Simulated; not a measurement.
# Screened interactions in NiS2 (1T sheet)

Wanted: the parameters of a Hubbard-Kanamori model for NiS2 (1T sheet).

Program: an electronic-structure code. Level of theory: non-magnetic PBE, then constrained RPA, plane waves, PAW. Results are calculated unless marked as measured.

## Step 1: Starting point

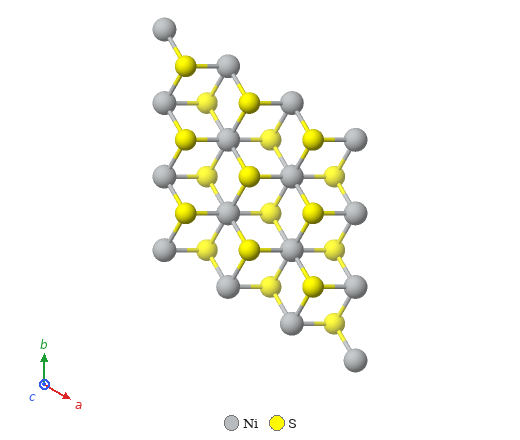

Start, viewed from above; nickel light grey, sulfur yellow. 3×3×1 cells are drawn. Some periodic images of atoms are drawn too.

The cell holds 3 atoms: 1 Ni and 2 S. Cell: a = 3.348 Å, b = 3.348 Å, c = 29.452 Å, α = 90.0°, β = 90.0°, γ = 120.0°. Vacuum lies along c.

The structure was relaxed with PBE. The structure was generated from a model, not taken from a measurement. The runs that relaxed it are not among those shown. The program's search for lower electronic states was switched off, so nothing shows that the state found is the lowest. The default PAW set here is soft_2. Its files were made with PBE. The Coulomb interaction is cut off across the vacuum.

## Step 2: PBE bands and orbital weights

This step: DFT, PBE, plane waves, PAW.

Input file input.yaml:

```yaml
crystal:
  lattice:
    - [-2.36734379, 0.0, -2.36734379]
    - [0.0, 2.36734379, 2.36734379]
    - [17.00430889, 17.00430889, -17.00430889]
  atoms:
    - { symbol: Ni, position: [0.0, 0.0, 0.319604008] }
    - { symbol: S, position: [0.3333333333, 0.6666666667, 0.3593377534] }
    - { symbol: S, position: [0.6666666667, 0.3333333333, 0.2798702626] }
  periodic: [true, true, false]
kpoints:
  mp_grid: { grid: [12, 12, 1] }
  band_path:
    path:
      - [0.0, 0.0, 0.0]
      - [0.5, 0.0, 0.0]
      - [0.33333333, 0.33333333, 0.0]
      - [0.0, 0.0, 0.0]
    npoints: 10
hamiltonian:
  xc: pbe
scf:
  occupations: { method: gaussian, width: 0.08 }
  n_extra_bands: 19
  max_iter: 150
  lower_state_search: "off"
output:
  eigenvalues: true
  forces: true
  stress: true
  fatbands: true
  write_density: true
  write_potential: true
  elf: true
  volumetric_format: npy
```

Started as:

```
dft run input.yaml --threads 8 --pin off --max-ram 14745MiB --backend cpu --events-out ev --progress --plain --runs-dir out
```

Numbers of over 12 decimals in the logs are rounded to 6 here.

The program printed:

```text
scf.n_extra_bands = 19 over 15 filled bands (N_el = 30.0): the run solves 34 bands
Engine: dft, aarch64-unknown-linux-gnu
Pseudopotentials: kind: paw
Pseudopotential: Ni, paw, valence charge 18, recommended cutoff 420 eV (normal), Ni.paw
Pseudopotential: S, paw, valence charge 6, recommended cutoff 420 eV (normal), S.paw
Functional definition: PBE
  parameter kappa = 0.804
  parameter beta = 0.066725
  exchange = pbe_x(kappa = kappa, mu = beta*pi^2/3)
  correlation = pbe_c(beta = beta)
Crystal: 3 atoms, lattice volume = 285.893 Å³
Basis set: ecut = 420 eV, 5631 PW (Γ), exchange–correlation on 48×48×400 points (8 copies of the dense FFT grid, shifted against one another)
Bands: 34, of which v1, the nominal top of the filled ones, is band 15 counted from 1 (14 counted from 0)
Symmetry: 12 space group operations
Space group: P-3m1 (ITA 164), of the structure as read, at distance tolerance 6.6e-5 Å
k-points: 19 of 144
Non-local potential: Ni, projectors of the file, l = 0: 3, l = 1: 2, l = 2: 3, l = 3: 1
Non-local potential: S, projectors of the file, l = 0: 2, l = 1: 2, l = 2: 2
PAW form: soft (Blöchl's): semilocal exchange-correlation on the pseudo side does not see the compensation charge
PAW one-centre angular grid: Ni, 590 points (default); XC on 64 Gauss nodes
PAW one-centre angular grid: S, 110 points (default); XC on 64 Gauss nodes
Initial density: superposition of atomic densities (neutral atoms: chi_scale 0, normalization atom), corrected by the library's trained network
Initial wavefunctions: pseudopotential atomic-orbital guess
Functional: x = pbe(κ = 0.804, μ = 0.219515), c = pbe(β = 0.066725)
SCF iter   1: F=—  HF=-7644.554012 eV  |F-HF|=—  |Δ(HF+E_count)|=         —  Δρ=4.55e-3  dr2=5.28e-2  ethr=1.77e-3  ⟨swp⟩=10.7  Hψ=4753  notcnv=0  defer=156
preconditioner: auto → none  [insulator: Δε(μ)=0.673 eV  Ē_g=13.574 eV  σ=0.080 eV  W_gap=1.00  n_scr=16 (ndim 8)  ℏωp=10.3 eV  f_vac=0.791  D(μ)=0.00/eV (n_scr^D=0)  ε∞_Penn≈1.6]
SCF iter   2: F=—  HF=-7644.633762 eV  |F-HF|=—  |Δ(HF+E_count)|=   7.98e-2  Δρ=1.92e-2  dr2=8.95e-1  ethr=1.76e-4  ⟨swp⟩=4.0  Hψ=1441  notcnv=0  defer=243
SCF iter   3: F=—  HF=-7644.550219 eV  |F-HF|=—  |Δ(HF+E_count)|=   8.35e-2  Δρ=8.56e-4  dr2=1.27e-3  ethr=1.76e-4  ⟨swp⟩=2.7  Hψ=769  notcnv=0  defer=243
SCF iter   4: F=—  HF=-7644.550325 eV  |F-HF|=—  |Δ(HF+E_count)|=   1.06e-4  Δρ=2.28e-4  dr2=1.21e-4  ethr=4.25e-6  ⟨swp⟩=3.7  Hψ=1233  notcnv=0  defer=217
SCF iter   5: F=—  HF=-7644.550319 eV  |F-HF|=—  |Δ(HF+E_count)|=   6.36e-6  Δρ=7.10e-5  dr2=9.43e-6  ethr=4.04e-7  ⟨swp⟩=3.2  Hψ=767  notcnv=0  defer=217
SCF iter   6: F=—  HF=-7644.550259 eV  |F-HF|=—  |Δ(HF+E_count)|=   6.03e-5  Δρ=2.28e-5  dr2=5.96e-7  ethr=3.14e-8  ⟨swp⟩=2.3  Hψ=650  notcnv=0  defer=217
SCF iter   7: F=—  HF=-7644.550260 eV  |F-HF|=—  |Δ(HF+E_count)|=   1.76e-6  Δρ=1.18e-5  dr2=4.43e-7  ethr=3.33e-10  ⟨swp⟩=29.9  Hψ=8226  notcnv=0
SCF iter   8: F=-7644.550260 eV  HF=-7644.550260 eV  |F-HF|=6.58e-9  |Δ(HF+E_count)|=   3.62e-9  Δρ=2.14e-6  dr2=8.83e-9  ethr=3.33e-10  ⟨swp⟩=17.2  Hψ=4932  notcnv=0
SCF 1 converged in 8 iterations: F = -7644.550260 eV  dr2 = 8.83e-9
  greatest PAW one-centre occupation: 1.000 electrons in one spin orbital (limit 2), on the Ni atom at site 0 (counted from 0), in its partial waves of l = 0
NSCF: frozen V_eff on 31 k-points
SCF converged after 8 iterations
Free energy (F): -7644.550260 eV
Harris-Foulkes:  -7644.550260 eV  (|F-HF|=6.58e-9)
Internal energy: -7644.550260 eV  (E = F + TS)
E sigma→0 (E₀):  -7644.550260 eV
Fermi energy:    -5.516193 eV
--- Per-component energies (eV) ---
  E_band       = -872.130597
  E_kinetic    = 493.281890
  E_local      = -58118.643379  (includes V_loc(G=0)·N_el)
  E_nonlocal   = 687.495693
  E_hartree    = 28437.908848
  E_xc         = -278.414090
  E_vxc        = -283.435398  (∫ρ·V_xc dr)
  E_paw        = -2825.638795  (= ΣΔE_a)
  E_vpaw       = -526.637737  (= ΣTr[D̂ρ^β])
  E_aug_tail   = 0.000495  (compensation charges beyond the density's cutoff)
  E_ewald      = 23959.459078
  E_smearing   = -0.000000  (= −TS)
  E_closure    = 0.000000  (closes the sum)
  Σ components = -7644.550260   (vs F -7644.550260, Δ=0.00e0)
--- Forces (eV/Å), atoms counted from 1 ---
  atom   1  Ni     0.00000000     0.00000000    -0.00000000
  atom   2  S     -0.00100061    -0.00100061     0.00100061
  atom   3  S      0.00100061     0.00100061    -0.00100061
  max |Σ_I F_I| component: 4.77e-18 eV/Å
--- 2D stress c σ (N/m, compression-positive) ---
       -0.007931       0.003966      -0.003966
        0.003966      -0.007931      -0.003966
       -0.003966      -0.003966      -0.007931
  P = ½ c Tr σ = -0.0119 N/m
--- Band table (eV; the first three rows and the last of 19) ---
  k-point 0: bands = [... 11 lower, -7.1181, -6.5442, -5.8206, -5.8206, -3.9516, -3.9516, -0.5847 (-0.5859°), -0.4400 (-0.4426°), ... 15 higher]
  k-point 1: bands = [... 11 lower, -7.2228, -6.4164, -6.0975, -5.9036, -4.3054, -4.0045, -0.4442 (-0.4456°), -0.3095 (-0.3123°), ... 15 higher]
  k-point 2: bands = [... 11 lower, -7.5257, -6.5687, -6.1665, -6.1271, -5.0008, -4.0932, -0.0811 (-0.0824°), 0.0147 (0.0125°), ... 15 higher]
  k-point 18: bands = [... 11 lower, -8.7032, -8.0117, -7.2156, -7.2156, -4.9344, -4.9344, 1.2006, 2.8894, ... 15 higher]
  ° read free of the cell's end (the report's vacuum.weakly_bound_levels)
```

Elapsed: 3.5 s, on 8 threads of Arm Neoverse V2, shared host; peak memory 0.85 GiB; 25 s of CPU time.

Numbers from this step:

| Quantity | Value |
| --- | --- |
| filled bands | 15 |
| gap | 0.6229 eV |
| valence top at | Γ |
| conduction bottom at | k = (0.250, 0.250, 0.000) |
| least direct gap | 0.9090 eV |

The gap is indirect, with the least direct gap 0.29 eV higher.

Electronic bands along the path, in eV, zero at the Fermi level:

| point | band 12 | band 13 | band 14 | band 15 | band 16 | band 17 | band 18 | band 19 |
| --- | --- | --- | --- | --- | --- | --- | --- | --- |
| Γ | -1.60 | -1.03 | -0.30 | -0.30 | 1.56 | 1.56 | 4.93 | 5.08 |
| M | -2.39 | -2.38 | -2.10 | -2.09 | 1.03 | 1.39 | 5.02 | 6.68 |
| K | -3.19 | -2.50 | -1.70 | -1.70 | 0.58 | 0.58 | 6.72 | 8.41 |
| Γ | -1.60 | -1.03 | -0.30 | -0.30 | 1.56 | 1.56 | 4.93 | 5.08 |

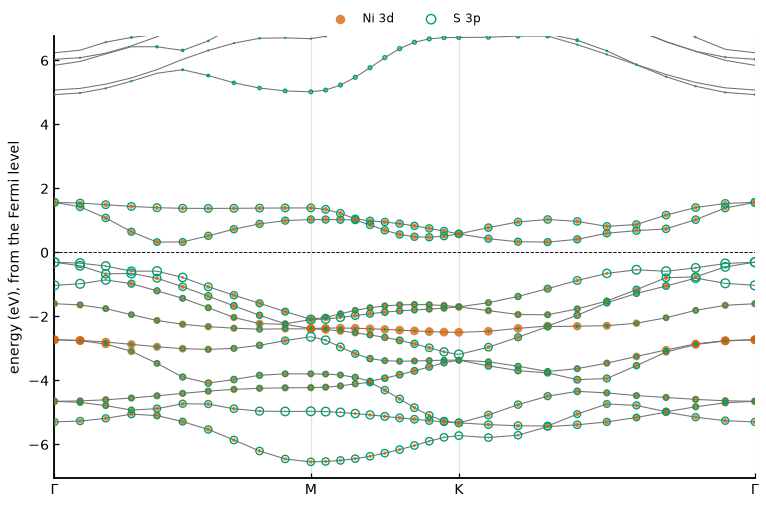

Electronic bands along the path; dots are coloured as in the legend, and their area grows with the weight.

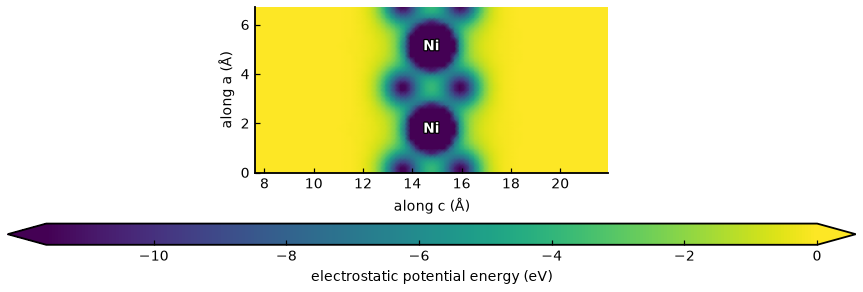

Electrostatic potential energy in the ca plane at fractional y = 0.000, with atoms of Ni within 0.2 Å of it. With pseudopotentials it is smooth inside the atoms' cores, unlike the true potential. The map starts off the cell's origin, so that atoms lie inside it. The far vacuum is left out of the map.

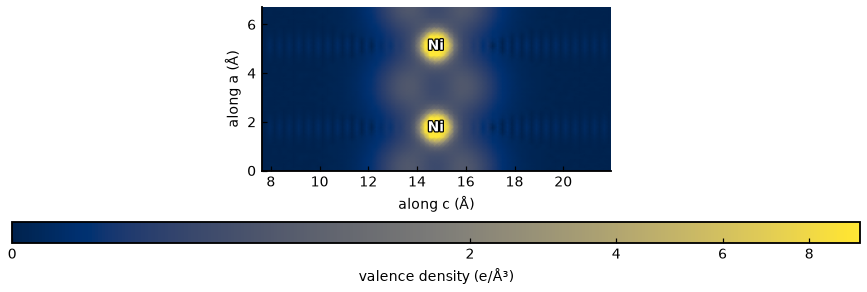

Valence density in the ca plane at fractional y = 0.000, with atoms of Ni within 0.2 Å of it. It is the smooth field of the valence electrons, not physical close to the nuclei. The map starts off the cell's origin, so that atoms lie inside it. The colour scale is stretched toward low values. The far vacuum is left out of the map.

## Step 3: Constrained RPA: Ni t2g + anion p, bands v9 to v1, 6×6×1 mesh, medium accuracy

Constrained RPA screens the interaction with every transition except those inside the target bands, which a later many-body model would treat itself.

This step: constrained RPA on PBE, plane waves, PAW.

input.yaml, the sections that differ from step 2:

```yaml
kpoints:
  mp_grid: { grid: [12, 12, 1] }
output:
  crpa:
    kmesh: [6, 6, 1]
    target_bands: [v9, v1]
    projections:
      - { species: Ni, l: d, shell: 3, orbitals: [dxz, dyz, dxy] }
      - { species: S, l: p, shell: 3 }
  local_orbitals:
    kmesh: [12, 12, 1]
    orbitals:
      - { species: Ni, l: d, shell: 3, orbitals: [dxz, dyz, dxy] }
      - { species: S, l: p, shell: 3 }
    window: { bands: [v9, v1] }
    seedname: lo
# crystal, hamiltonian, scf: as in step 2
```

The program printed:

```text
[...]
Crystal: 3 atoms, lattice volume = 285.893 Å³
Basis set: ecut = 420 eV, 5631 PW (Γ)
Bands: 34, of which v1, the nominal top of the filled ones, is band 15 counted from 1 (14 counted from 0)
Symmetry: 12 space group operations
[...]
k-points: 19 of 144
[...]
SCF iter   1: F=—  HF=-7644.553881 eV  |F-HF|=—  |Δ(HF+E_count)|=         —  Δρ=4.55e-3  dr2=5.28e-2  ethr=1.77e-3  ⟨swp⟩=10.7  Hψ=4753  notcnv=0  defer=156
[...]
SCF iter   8: F=-7644.550227 eV  HF=-7644.550227 eV  |F-HF|=9.53e-9  |Δ(HF+E_count)|=   1.48e-8  Δρ=2.25e-6  dr2=1.11e-8  ethr=3.33e-10  ⟨swp⟩=5.8  Hψ=2312  notcnv=0
SCF 1 converged in 8 iterations: F = -7644.550227 eV  dr2 = 1.11e-8
[...]
NSCF: frozen V_eff on 22 k-points
[...]
cRPA screening: q 1/36
cRPA screening: q 2/36
cRPA screening: q 6/36 (q-point 3)
cRPA screening: q 10/36 (q-point 4)
cRPA screening: q 12/36 (q-point 8)
cRPA screening: q 14/36 (q-point 9)
cRPA screening: q 18/36 (q-point 10)
cRPA screening: q 22/36 (q-point 11)
cRPA screening: q 26/36 (q-point 12)
cRPA screening: q 28/36 (q-point 15)
cRPA screening: q 30/36 (q-point 16)
cRPA screening: q 34/36 (q-point 17)
cRPA screening: q 36/36 (q-point 22)
SCF converged after 8 iterations
Free energy (F): -7644.550227 eV
[...]
Internal energy: -7644.550227 eV  (E = F + TS)
E sigma→0 (E₀):  -7644.550227 eV
Fermi energy:    -5.516047 eV
[...]
--- Band table (eV; the first three rows and the last of 19) ---
  k-point 0: bands = [... 11 lower, -7.1179, -6.5440, -5.8205, -5.8205, -3.9514, -3.9514, -0.5826, -0.4392, ... 15 higher]
  k-point 1: bands = [... 11 lower, -7.2226, -6.4163, -6.0974, -5.9035, -4.3053, -4.0044, -0.4422, -0.3087, ... 15 higher]
  k-point 2: bands = [... 11 lower, -7.5256, -6.5686, -6.1664, -6.1269, -5.0006, -4.0930, -0.0791, 0.0159, ... 15 higher]
  k-point 18: bands = [... 11 lower, -8.7030, -8.0116, -7.2155, -7.2155, -4.9343, -4.9343, 1.2008, 2.8899, ... 15 higher]
  the weakly bound empty levels are not read free of the cell's end (no_gap_told)
--- cRPA (band scheme, projected local orbitals): target bands 7..15 (1-based), 9 Wannier function(s), 6×6×1 mesh, 30 bands' worth read of 35 solved, ecut_chi 136.0 eV, v(q+G=0) probe_charge, pair densities all_electron ---
  bands read: the sum over 30 bands ends inside a degenerate multiplet in 1 slot, whose members it reads at an even weight; the widest, k=0: bands 30 to 31 (counted from 1) at 1/2 each
  χ-basis size per q: N_G = 1011..1053
  window electrons = 18.0000, filled by tetrahedron_uncorrected; constrained ε̄⁻¹(q = 0, 0) head = 0.388621; min gauge Gram eig = 0.2482
  Kanamori averages over each shell's own Wannier functions (sites counted from 0, functions from 1):
  Each shell's averages of U are screened by what lies outside the whole window alone: parameters of one model of all the shells.
    Site 0, 3D, 3 of 5 d orbitals (Wannier functions 1, 2, 3; wannier90's mr 2, 3, 5):
      screened: U = 3.4198 eV, U' = 2.0769 eV, J = 0.6688 eV
      screened, to within: U = 1.2e-2 eV, U' = 1.2e-2 eV, J = 1.3e-3 eV
      bare: V = 24.6270 eV, V' = 22.8044 eV, J = 0.9059 eV
    Site 1, 3P, 3 of 3 p orbitals (Wannier functions 4, 5, 6; wannier90's mr 1, 2, 3):
      screened: U = 2.1066 eV, U' = 1.3101 eV, J = 0.2493 eV
      screened, to within: U = 4.8e-3 eV, U' = 4.8e-3 eV, J = 8.9e-4 eV
      bare: V = 11.1875 eV, V' = 8.9893 eV, J = 0.4539 eV
    Site 2, 3P, 3 of 3 p orbitals (Wannier functions 7, 8, 9; wannier90's mr 1, 2, 3):
      screened: U = 2.1066 eV, U' = 1.3101 eV, J = 0.2493 eV
      screened, to within: U = 4.8e-3 eV, U' = 4.8e-3 eV, J = 8.9e-4 eV
      bare: V = 11.1875 eV, V' = 8.9893 eV, J = 0.4539 eV
  Hermiticity witness max|P − P†| over intra, direct and exchange elements: 1.78e-14 eV (screened), 8.88e-16 eV (bare)
  Reality witness max|Im| over intra, direct and exchange elements: 2.65e-12 eV (screened), 1.42e-11 eV (bare)
```

It took 2.6 min on 8 threads; peak memory 2.7 GiB; 19 min of CPU time.

Numbers from this step:

* U: 3.420 eV
* U prime (inter-orbital): 2.077 eV
* J: 0.6688 eV
* bare V: 24.63 eV
* bare J: 0.9059 eV
* stated bound on U: 0.01190 eV
* U over bare V: 0.1389
* electrons in the window: 18
* head of the constrained inverse dielectric matrix: 0.3886
* least eigenvalue of the projection's overlap: 0.2482
* target functions: 9
* bands in the sums: 30
* r.m.s. miss of the model bands: 0.004842 eV
* width of the target bands: 6.237 eV
* weight of the projected orbitals in the window: 0.9523

On the Ni t2g shell, screening brings the on-site interaction from 24.6 eV down to U = 3.42 eV.

Kanamori averages over each shell's functions. Crpa shells, by row:

| site | element | shell | orbitals | U (eV) | U' (eV) | J (eV) | bare V (eV) | bare V' (eV) | bare J (eV) | bound on U (eV) |
| --- | --- | --- | --- | --- | --- | --- | --- | --- | --- | --- |
| 1 | Ni | 3D | 3 | 3.42 | 2.077 | 0.6688 | 24.63 | 22.8 | 0.9059 | 0.0119 |
| 2 | S | 3P | 3 | 2.107 | 1.31 | 0.2493 | 11.19 | 8.989 | 0.4539 | 0.004716 |
| 3 | S | 3P | 3 | 2.107 | 1.31 | 0.2493 | 11.19 | 8.989 | 0.4539 | 0.004716 |

Projected local orbitals of the target window. The electronic bands at the labelled points (eV, zero at the Fermi level; # counts the bands kept):

| point | #6 | #7 | #8 | #9 |
| --- | --- | --- | --- | --- |
| Γ | -1.60 | -1.03 | -0.30 | -0.30 |
| M | -2.39 | -2.38 | -2.10 | -2.09 |
| K | -3.19 | -2.50 | -1.70 | -1.70 |
| Γ | -1.60 | -1.03 | -0.30 | -0.30 |

The same for Kohn-Sham, solved directly:

| point | #6 | #7 | #8 | #9 |
| --- | --- | --- | --- | --- |
| Γ | -1.60 | -1.03 | -0.30 | -0.30 |
| M | -2.39 | -2.38 | -2.10 | -2.09 |
| K | -3.19 | -2.50 | -1.70 | -1.70 |
| Γ | -1.60 | -1.03 | -0.30 | -0.30 |

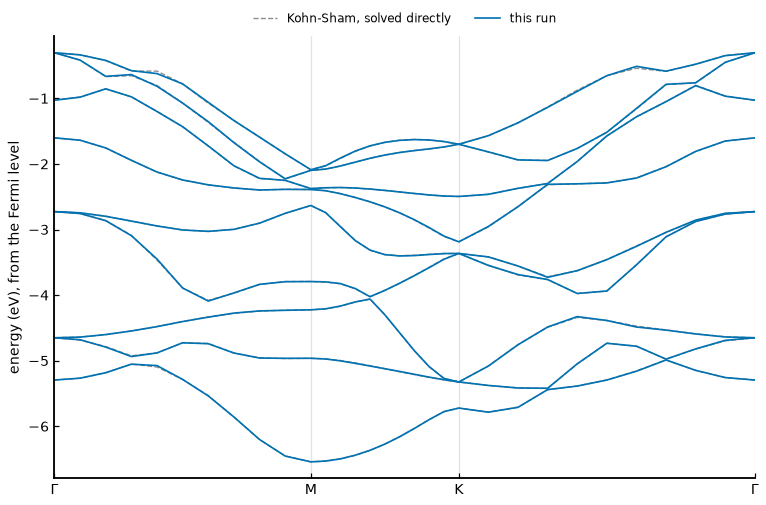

Electronic bands along the path; dashed: Kohn-Sham, solved directly.

Onsite levels, by row:

| orbital | level less Fermi level (eV) |
| --- | --- |
| Ni1 dxz | -2.623 |
| Ni1 dyz | -2.623 |
| Ni1 dxy | -2.623 |
| S2 pz | -3.526 |
| S2 px | -3.526 |
| S2 py | -3.526 |
| S3 pz | -3.526 |
| S3 px | -3.526 |
| S3 py | -3.526 |

Largest distinct elements between sites. Hoppings, by row:

| from | to | cell | distance (Å) | t (eV) |
| --- | --- | --- | --- | --- |
| S2 pz | S3 pz | -1 1 0 | 4.519 | 0.8862 |
| S2 pz | Ni1 dyz | 0 0 0 | 2.26 | -0.525 |
| S3 px | S2 px | 0 -1 0 | 3.035 | 0.4003 |
| S3 pz | S3 pz | -1 0 0 | 3.348 | 0.2923 |
| S2 px | S3 pz | 0 1 0 | 3.035 | -0.2754 |
| S3 py | S3 px | -1 -1 0 | 3.348 | -0.2731 |
| S2 px | Ni1 dxz | 1 1 0 | 2.26 | 0.1448 |
| Ni1 dxy | Ni1 dxy | -1 -1 0 | 3.348 | -0.1251 |
| S3 py | S2 py | 1 2 0 | 7.352 | 0.1174 |
| S2 px | Ni1 dxz | 2 1 0 | 5.246 | -0.1028 |
| S3 px | S2 px | 1 0 0 | 3.035 | -0.0922 |
| S2 px | S3 pz | 1 1 0 | 4.519 | 0.0704 |

[end of part 1 of 2]

[Paths, hosts, dates, memory and timing lines, banners, echoed tables and standing remarks are left out of the program output.]

[Logs are printed without paths, hosts, clocks, repeated set-up lines and the standing remarks that a program may print on its own settings, such as how far it seeks lower states.]

[Runs of the session that timed out or met a known fault of the program may be left out.]

[Hosts, paths, dates, database ids (printed as entryN), source tags and the programs' standing remarks are cut or masked in the printed files.]
